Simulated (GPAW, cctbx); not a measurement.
# How the cutoff changes the density of Si₃N₄

Si₃N₄, hexagonal, space group P6₃/m (No. 176), a = 7.684 Å and c = 2.937 Å. Three structure factors of the conventional cell, by PBE in GPAW, with cutoffs from 300 eV to 750 eV on a 3 × 3 × 6 mesh. The cell and the atoms were relaxed with PBE first.

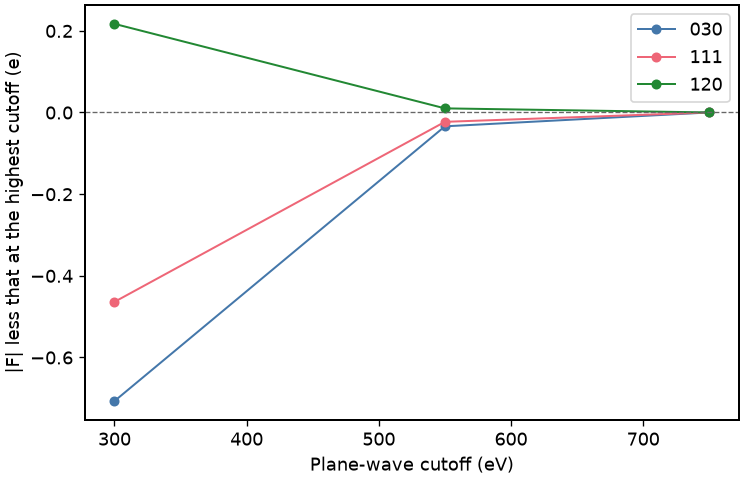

At 300 eV the worst of the three is off by 0.707 e from the last run. From 550 eV on, all three stay within 0.05 e of it. Bonding changes these structure factors by 2.49, 2.05 and 1.25 e.

Values given without a source come from calculations.

Run times and hardware (Si3N4), on shared hosts:

| program | run | level | atoms | k-mesh | cutoff | hardware | runs | wall time |
| --- | --- | --- | --- | --- | --- | --- | --- | --- |
| GPAW | SCF and density | PBE | 14 | 6×3×3 | 550 eV | 4 MPI ranks of Intel Xeon Platinum 8259CL at 2.50GHz (Skylake/Cascade Lake) | 1 | 28 s |
| cctbx | structure factors | – | – | – | – | 1 thread of Intel Xeon Platinum 8259CL at 2.50GHz (Skylake/Cascade Lake) | 3 | 0.33 to 0.37 s each |
| GPAW | SCF and density | PBE | 14 | 6×3×3 | 300 eV | 4 MPI ranks of Intel Xeon Platinum 8259CL at 2.50GHz (Skylake/Cascade Lake) | 1 | 15 s |
| GPAW | SCF and density | PBE | 14 | 6×3×3 | 750 eV | 4 MPI ranks of Intel Xeon Platinum 8259CL at 2.50GHz (Skylake/Cascade Lake) | 1 | 42 s |

Each time is that of one step. Some steps read the files of earlier runs, which need not all be listed here.
